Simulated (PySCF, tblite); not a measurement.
**C₂H₈B₃N: geometry, infrared bands and NMR shifts**

What infrared bands and NMR shifts should C₂H₈B₃N (`BN(B)BC=C`) show?

Computed with tblite 0.8.0 and PySCF 2.14.0, with density-fitted response routines of our own, on a single molecule in the gas phase. Atoms are numbered from 0 throughout.

### Step 1. The molecule as given

14 atoms, charge 0, multiplicity 1; geometry from: force field or distance geometry start.

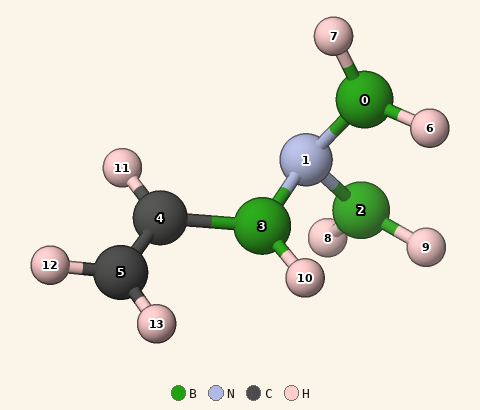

As it starts; boron green, nitrogen light blue, carbon dark grey, hydrogen pink, atoms numbered; sticks join atoms by distance.

### Step 2. Geometry optimisation with GFN2-xTB

Job settings and geometry (Å):

```
{"job": {"kind": "relax", "xc": "GFN2-xTB", "basis": "xTB"}, "charge": 0, "multiplicity": 1}
B     -1.790400     0.903800     0.867000
N     -1.105000    -0.355300     0.369800
B     -1.956800    -1.030800    -0.683000
B      0.227100     0.048500    -0.265600
C      1.571900    -0.321700     0.469900
C      2.747300     0.060500    -0.035000
H     -2.210800     1.700700     0.084400
H     -1.524500     1.328800     1.944600
H     -1.828800    -2.188400    -0.879500
H     -2.397500    -0.392700    -1.585900
H      0.244900     0.709300    -1.236900
H      1.533900    -0.896200     1.385300
H      3.662400    -0.201700     0.497600
H      2.825600     0.634700    -0.954800
```

Started as:

```sh
$ OMP_NUM_THREADS=1 python probes_run.py task.json out
```

This one command runs all jobs of the session in turn.

Standard output:

```text
step      E/eV     max force
  0    -406.42242    1.983
  1    -406.60837    1.299
  2    -406.79207    0.916
  3    -406.84280    0.707
  4    -406.92701    0.618
  5    -406.96414    0.655
  6    -407.03331    0.905
  7    -407.09778    0.786
  8    -407.19580    0.951
  9    -407.29586    0.831
 10    -407.41726    0.927
 11    -407.53757    0.814
 12    -407.62423    0.521
 13    -407.67314    0.452
 14    -407.71097    0.639
 15    -407.76069    0.692
 16    -407.81054    0.706
 17    -407.81913    0.676
 18    -407.87062    0.502
 19    -407.89614    0.503
 20    -407.94749    0.489
 21    -407.98825    0.441
 22    -408.03773    0.618
 23    -408.07791    0.705
 24    -408.14131    0.582
 25    -408.18364    0.509
 26    -408.21626    0.590
 27    -408.24076    0.405
 28    -408.26274    0.423
 29    -408.28278    0.323
 30    -408.30543    0.301
 31    -408.32021    0.301
 32    -408.33889    0.298
 33    -408.34911    0.204
 34    -408.35531    0.283
 35    -408.36291    0.231
 36    -408.37137    0.232
 37    -408.37676    0.197
 38    -408.37986    0.182
 39    -408.38409    0.141
 40    -408.38669    0.178
 41    -408.39010    0.154
 42    -408.39218    0.116
 43    -408.39363    0.095
 44    -408.39497    0.103
 45    -408.39665    0.134
 46    -408.39844    0.128
 47    -408.39991    0.089
 48    -408.40092    0.083
 49    -408.40182    0.073
 50    -408.40275    0.074
 51    -408.40360    0.082
 52    -408.40452    0.084
 53    -408.40556    0.077
 54    -408.40666    0.111
 55    -408.40794    0.123
 56    -408.40940    0.102
 57    -408.41078    0.082
 58    -408.41175    0.077
 59    -408.41238    0.052
 60    -408.41293    0.049
 61    -408.41339    0.047
 62    -408.41365    0.038
 63    -408.41383    0.037
 64    -408.41408    0.049
 65    -408.41455    0.049
 66    -408.41530    0.048
 67    -408.41606    0.071
 68    -408.41683    0.084
 69    -408.41760    0.082
 70    -408.41852    0.080
 71    -408.41950    0.061
 72    -408.42023    0.040
 73    -408.42056    0.042
 74    -408.42085    0.047
 75    -408.42126    0.052
 76    -408.42185    0.063
 77    -408.42251    0.057
 78    -408.42316    0.067
 79    -408.42374    0.071
 80    -408.42442    0.075
 81    -408.42537    0.077
 82    -408.42662    0.093
 83    -408.42732    0.084
 84    -408.42780    0.064
 85    -408.42826    0.043
 86    -408.42865    0.031
 87    -408.42887    0.029
 88    -408.42899    0.029
 89    -408.42908    0.030
 90    -408.42917    0.027
 91    -408.42927    0.023
 92    -408.42936    0.025
 93    -408.42943    0.027
 94    -408.42948    0.021
 95    -408.42953    0.012
 96    -408.42956    0.010
 97    -408.42957    0.006
```

Relaxation path: (not every step is listed)

| step | energy from step 0 (eV) | largest force (eV/Å) |
| --- | --- | --- |
| 0 | 0.0000 | 1.9826 |
| 1 | -0.1859 | 1.2992 |
| 2 | -0.3697 | 0.9156 |
| 3 | -0.4204 | 0.7068 |
| 4 | -0.5046 | 0.6182 |
| 5 | -0.5417 | 0.6552 |
| 6 | -0.6109 | 0.9052 |
| 7 | -0.6754 | 0.7859 |
| 8 | -0.7734 | 0.9513 |
| 16 | -1.3881 | 0.7060 |
| 24 | -1.7189 | 0.5817 |
| 32 | -1.9165 | 0.2983 |
| 40 | -1.9643 | 0.1776 |
| 48 | -1.9785 | 0.0825 |
| 56 | -1.9870 | 0.1016 |
| 64 | -1.9917 | 0.0491 |
| 72 | -1.9978 | 0.0403 |
| 80 | -2.0020 | 0.0751 |
| 88 | -2.0066 | 0.0294 |
| 92 | -2.0069 | 0.0255 |
| 93 | -2.0070 | 0.0268 |
| 94 | -2.0071 | 0.0205 |
| 95 | -2.0071 | 0.0117 |
| 96 | -2.0071 | 0.0105 |
| 97 | -2.0072 | 0.0060 |

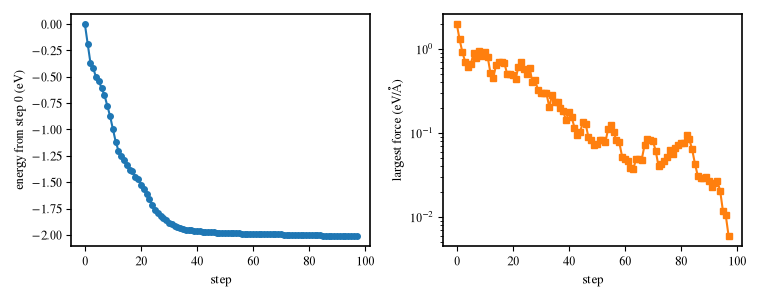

Energy and force, step by step.

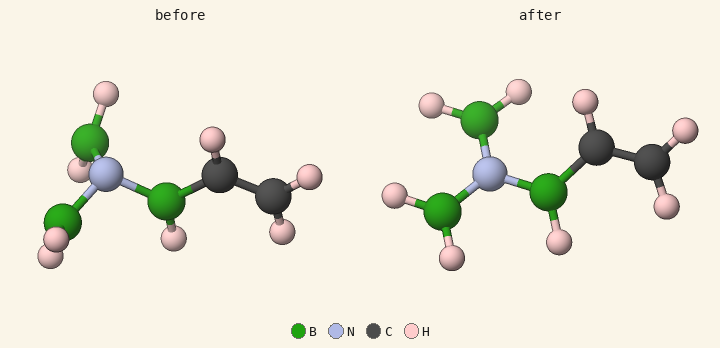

Before and after, at one scale.

Distances of close pairs at the start and the end, largest changes first:

| bond | before (Å) | after (Å) | change (Å) |
| --- | --- | --- | --- |
| B0–N1 | 1.517 | 1.427 | -0.090 |
| N1–B2 | 1.513 | 1.428 | -0.086 |
| N1–B3 | 1.530 | 1.449 | -0.081 |
| B3–C4 | 1.577 | 1.552 | -0.025 |
| B0–H6 | 1.193 | 1.170 | -0.023 |
| B2–H9 | 1.190 | 1.170 | -0.021 |
| B0–H7 | 1.189 | 1.171 | -0.017 |
| C5–H12 | 1.091 | 1.080 | -0.011 |

The final coordinates are the input of the step that follows.

### Step 3. Vibrational analysis with GFN2-xTB

Job settings and geometry (Å):

```
{"job": {"kind": "ir", "xc": "GFN2-xTB", "basis": "xTB"}, "charge": 0, "multiplicity": 1}
B     -1.525159     0.775161     0.895039
N     -1.080853    -0.016849    -0.206026
B     -2.023147    -0.724278    -1.012484
B      0.323377    -0.091231    -0.556262
C      1.435289    -0.016792     0.523694
C      2.735709     0.031327     0.237205
H     -2.659296     0.782678     1.182783
H     -0.765146     1.448440     1.478537
H     -1.665258    -1.264240    -1.987954
H     -3.143959    -0.774717    -0.682276
H      0.619071    -0.246447    -1.680217
H      1.160040    -0.013100     1.573080
H      3.503121     0.078089     0.995781
H      3.085533     0.031488    -0.783066
```

Standard output:

```text
mode    cm-1     km/mol
  1      58.8      0.48
  2      83.2      1.33
  3     173.0      0.43
  4     231.8      0.98
  5     280.4      0.85
  6     308.5      1.06
  7     337.6      0.25
  8     408.4      0.14
  9     459.4      6.75
 10     491.6      0.80
 11     758.1    103.34
 12     856.0     41.47
 13     860.4    235.67
 14     862.6     59.04
 15     900.0     12.81
 16     929.6      4.48
 17     934.2     15.19
 18     945.7      2.29
 19    1041.9     13.51
 20    1076.7      1.68
 21    1099.0     18.64
 22    1173.2      0.37
 23    1223.7     92.98
 24    1274.2    233.34
 25    1309.5    327.73
 26    1312.5    322.26
 27    1414.8     19.69
 28    1645.6     59.29
 29    2614.6     62.49
 30    2624.1    230.78
 31    2630.1     52.35
 32    2648.8     72.57
 33    2659.4    289.79
 34    3030.2     41.16
 35    3072.9     35.52
 36    3101.8     49.31
```

The strongest bands and the atoms that carry them (share of the mass-weighted mode):

| cm⁻¹ | km/mol | atoms |
| --- | --- | --- |
| 758 | 103.3 | H10 43 %, B3 39 % |
| 860 | 235.7 | H9 26 %, H8 22 %, B2 20 % |
| 1224 | 93.0 | B3 23 %, H9 16 %, N1 15 %, H6 14 % |
| 1274 | 233.3 | H11 19 %, N1 19 %, B2 11 %, B0 11 % |
| 1310 | 327.7 | H11 29 %, N1 19 %, B3 13 %, B2 11 % |
| 1312 | 322.3 | N1 35 %, B0 24 %, H11 11 %, B2 11 % |
| 2624 | 230.8 | H7 47 %, H6 26 %, H8 11 % |
| 2659 | 289.8 | H9 49 %, H6 18 %, H8 16 % |

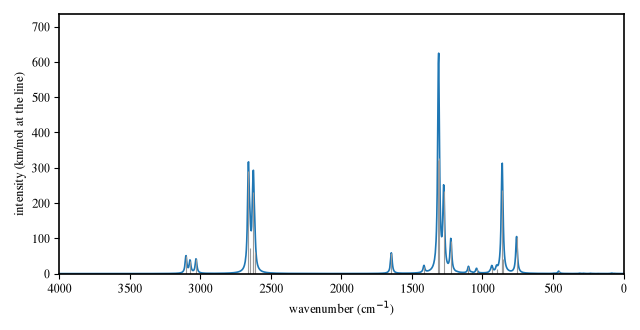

The infrared spectrum from these modes, unscaled. Lines are broadened to a width of 14 cm⁻¹ (Lorentzian).

### Step 4. NMR shieldings: PBE0/pcSseg-1

The job, as its differences from that of step 3:

```diff
@@ -1,2 +1,2 @@
-{"job": {"kind": "ir", "xc": "GFN2-xTB", "basis": "xTB"}, "charge": 0, "multiplicity": 1}
+{"job": {"kind": "nmr", "xc": "PBE0", "basis": "pcSseg-1"}, "charge": 0, "multiplicity": 1}
 B     -1.525159     0.775161     0.895039
```

Level: GIAO PBE0/pcSseg-1 NMR shielding, non-relativistic, gas phase.

Standard output:

```text
coarse grid: 11456 points
cycle   1  E = -209.9890360590  dE =  4.254e-01  |g| = 3.582e-01  |ddm| = 3.112e+00
cycle   2  E = -209.9791445182  dE =  9.892e-03  |g| = 4.304e-01  |ddm| = 6.091e-01
cycle   3  E = -210.0223631732  dE = -4.322e-02  |g| = 7.816e-02  |ddm| = 3.585e-01
cycle   4  E = -210.0235844404  dE = -1.221e-03  |g| = 3.139e-02  |ddm| = 7.213e-02
cycle   5  E = -210.0238340626  dE = -2.496e-04  |g| = 7.759e-03  |ddm| = 2.818e-02
cycle   6  E = -210.0238491344  dE = -1.507e-05  |g| = 2.714e-03  |ddm| = 7.138e-03
cycle   7  E = -210.0238508328  dE = -1.698e-06  |g| = 4.725e-04  |ddm| = 2.197e-03
final grid: 110008 points
cycle   8  E = -210.0543759450  dE = -4.490e-05  |g| = 7.573e-03  |ddm| = 3.144e-02
cycle   9  E = -210.0543709979  dE =  4.947e-06  |g| = 9.179e-03  |ddm| = 1.360e-02
cycle  10  E = -210.0543904698  dE = -1.947e-05  |g| = 1.361e-03  |ddm| = 6.808e-03
cycle  11  E = -210.0543908724  dE = -4.026e-07  |g| = 2.911e-04  |ddm| = 9.761e-04
cycle  12  E = -210.0543908922  dE = -1.982e-08  |g| = 1.036e-04  |ddm| = 3.021e-04
cycle  13  E = -210.0543908949  dE = -2.722e-09  |g| = 4.285e-05  |ddm| = 1.196e-04
cycle  14  E = -210.0543908954  dE = -4.625e-10  |g| = 6.014e-06  |ddm| = 3.451e-05
converged SCF energy = -210.0543908954

GIAO shielding tensors (ppm)
atom      isotropic    diamagn.    paramagn.     s11        s22        s33       span
  0 B       42.749     196.839    -154.090    -11.636     27.829    112.054    123.690
  1 N       27.503     324.656    -297.152   -118.076    -79.756    280.342    398.418
  2 B       40.308     194.382    -154.074    -13.041     26.922    107.045    120.086
  3 B       43.881     194.441    -150.559      4.123     31.231     96.291     92.168
  4 C       35.443     259.898    -224.455    -83.600     20.708    169.222    252.821
  5 C       27.763     253.410    -225.647   -100.711     21.592    162.408    263.119
  6 H       25.627      30.848      -5.221     23.491     26.259     27.130      3.639
  7 H       25.545      31.724      -6.179     22.081     26.074     28.479      6.399
  8 H       25.588      30.162      -4.573     22.715     26.370     27.680      4.965
  9 H       25.579      29.929      -4.350     23.213     26.509     27.015      3.802
 10 H       25.573      32.352      -6.779     23.351     25.306     28.063      4.713
 11 H       24.845      33.488      -8.643     20.975     24.851     28.709      7.733
 12 H       24.577      28.837      -4.260     21.190     24.850     27.691      6.501
 13 H       24.795      30.807      -6.011     20.973     25.252     28.160      7.187
```

Run time: 53 s. Hardware: 1 thread of Intel Xeon at 2.50GHz, shared host; peak memory 0.65 GiB.

Shifts follow as δ = σ(reference) − σ, with reference shieldings (ppm) from runs at the same level and on the same kind of geometry: 1H TMS 31.72, 13C TMS 186.9, 15N NH3 267.7, 11B BF3·OEt2 100.1. The references are single molecules in the gas phase, so shifts against H2O, NH3, PH3, H3PO4 or CFCl3 are not on the usual liquid scales and can be off by tens of ppm. Atoms listed in one row are averaged.

| atoms | environment | σ (ppm) | δ (ppm) | δ scaled to CDCl3 |
| --- | --- | --- | --- | --- |
| C5 | terminal =CH2 carbon | 27.8 | 159.2 | 153.4 |
| C4 | alkene CH | 35.4 | 151.5 | 145.9 |
| H12 | hydrogen on a terminal =CH2 carbon | 24.58 | 7.14 | 6.84 |
| H13 | hydrogen on a terminal =CH2 carbon | 24.80 | 6.92 | 6.63 |
| H11 | hydrogen on an alkene CH | 24.85 | 6.87 | 6.58 |
| H10 | hydrogen on a boron bonded to C, N | 25.57 | 6.14 | – |
| H6, H7, H8, H9 | hydrogen on a boron bonded to N | 25.58 | 6.13 | – |
| B0, B2 | boron bonded to N, 2 H | 41.5 | 58.5 | – |
| B3 | boron bonded to C, N, H | 43.9 | 56.2 | – |
| N1 | nitrogen bonded to 3 B | 27.5 | 240.2 | – |

The scaled column applies a straight-line fit of computed shieldings to shifts measured in CDCl3 (root-mean-square error 0.16 ppm for H, 1.9 ppm for C).

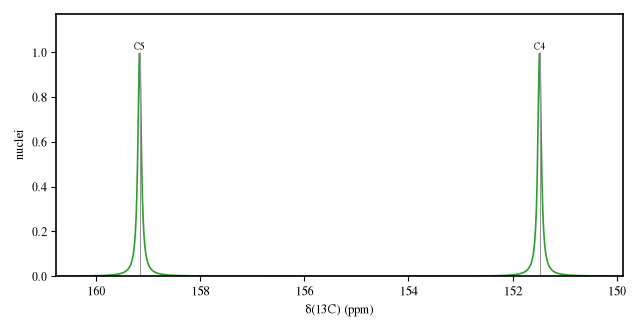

13C lines at the computed shifts, without couplings. Lines are broadened to a width of 0.08 ppm (Lorentzian).

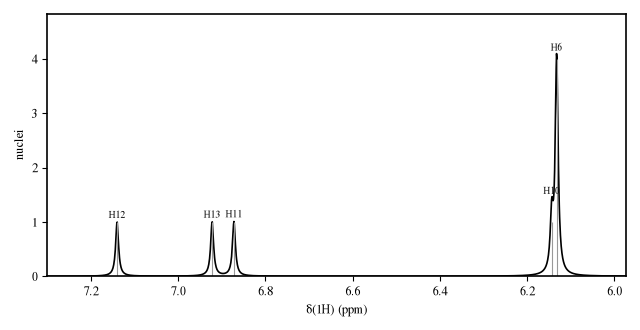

1H lines at the computed shifts, without couplings. Lines are broadened to a width of 0.01 ppm (Lorentzian).

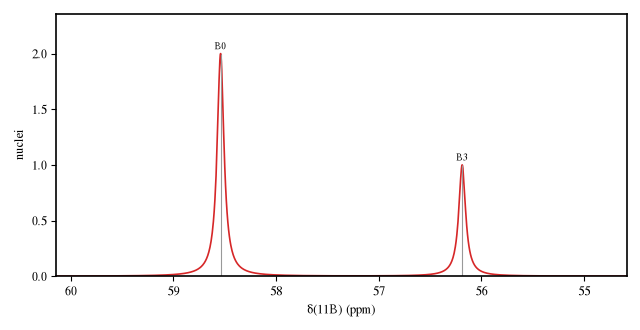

11B lines at the computed shifts, without couplings. Lines are broadened to a width of 0.08 ppm (Lorentzian).

The run also stored atomic charges by several schemes (e):

| atoms | Mulliken | IAO | Hirshfeld | ESP fit |
| --- | --- | --- | --- | --- |
| B0, B2 | 0.17 | 0.08 | 0.16 | 0.22 |
| N1 | -0.64 | -0.36 | -0.20 | -0.10 |
| B3 | 0.47 | 0.21 | 0.18 | 0.28 |
| C4 | -0.42 | -0.27 | -0.12 | -0.26 |
| C5 | -0.13 | -0.23 | -0.05 | -0.29 |

Hirshfeld charges:

B0 0.16; N1 -0.20; B2 0.17; B3 0.18; C4 -0.12; C5 -0.05; H6 -0.06; H7 -0.06; H8 -0.06; H9 -0.06; H10 -0.06; H11 0.04; H12 0.05; H13 0.05

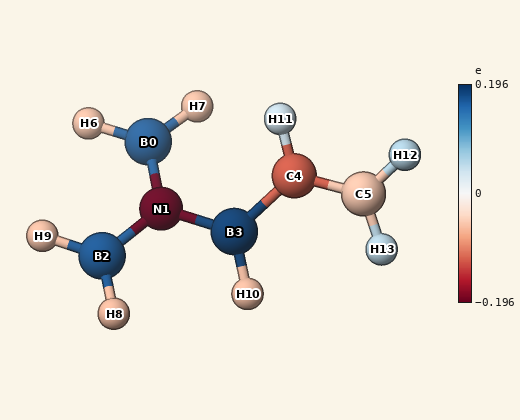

Hirshfeld charges, as colours on the atoms.

Mayer bond orders: B0–N1 1.14, N1–B2 1.14, N1–B3 1.00, B3–C4 1.00, C4–C5 1.94.

The fields below are evaluated on a grid from the run's orbitals.

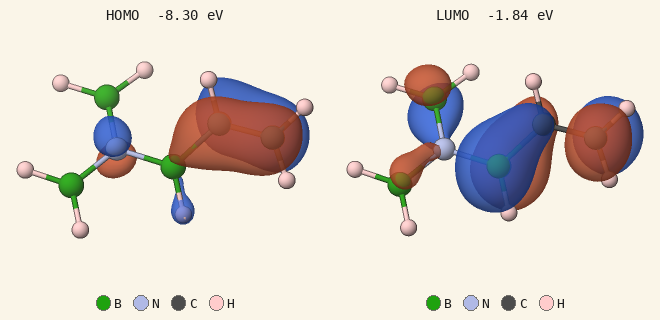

Frontier orbitals at PBE0/pcSseg-1; each surface holds 70 % of the orbital's density, blue and red mark the sign.

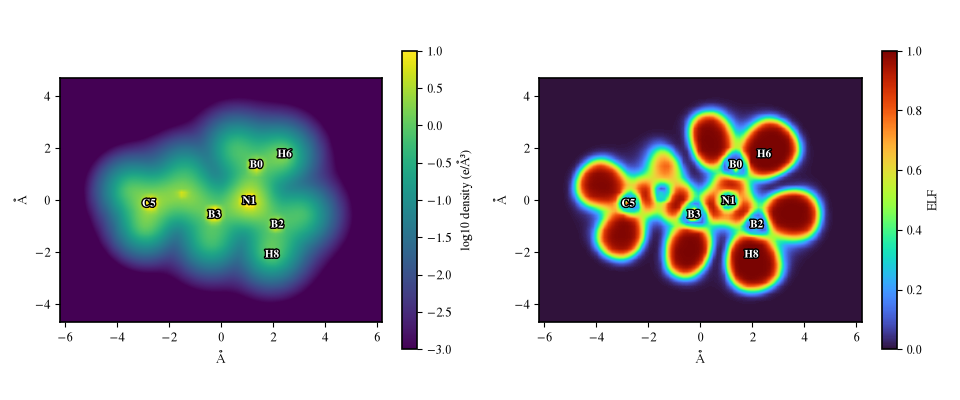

Density (left) and ELF (right) in a plane through or near 7 of the atoms.

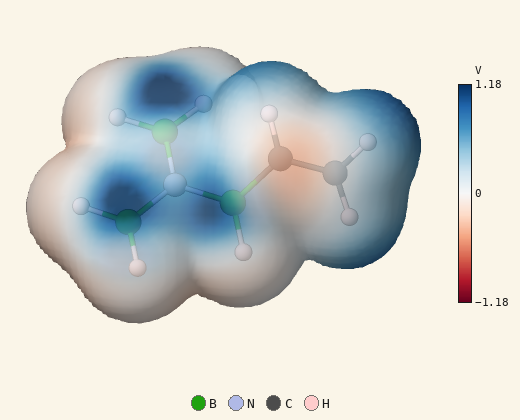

Electrostatic potential on the surface of density 0.002 e/bohr³; red is low, blue high. It runs from -0.36 V near C4 to 1.18 V near B0.

### Step 5. Results

| quantity | value |
| --- | --- |
| strongest single infrared mode (GFN2-xTB) | 1310 cm⁻¹, 328 km/mol |
| zero-point energy (GFN2-xTB) | 64.1 kcal/mol |
| 13C shifts against TMS (PBE0/pcSseg-1) | 159.2, 151.5 ppm |
| 1H shifts against TMS (PBE0/pcSseg-1, means over atoms taken as alike) | 7.14, 6.92, 6.87, 6.14, 6.13 ppm |
| 11B shifts against BF3·OEt2 (PBE0/pcSseg-1, means over atoms taken as alike) | 58.5, 56.2 ppm |
| 15N shifts against NH3 (PBE0/pcSseg-1) | 240.2 ppm |
| surface potential, least and greatest | -0.36 V and 1.18 V |

**Reading.** The optimisation took 97 steps and gained 2.007 eV; among the close pairs (by a distance rule), B0–N1 changed most, from 1.517 to 1.427 Å. All 36 modes are real, so the xTB geometry is a minimum. GFN2-xTB is a fitted tight-binding method: band positions and strengths are rough. Its intensities can rank the bands wrongly. At PBE0/pcSseg-1: Shielding is most anisotropic at N1 (span 398 ppm, paramagnetic term -297 ppm). At PBE0/pcSseg-1, counted by nearest atom on the grid, the HOMO lies on C4, C5 about 35 % each; N1 6 %, the LUMO on B3 33 %; C5 22 %.
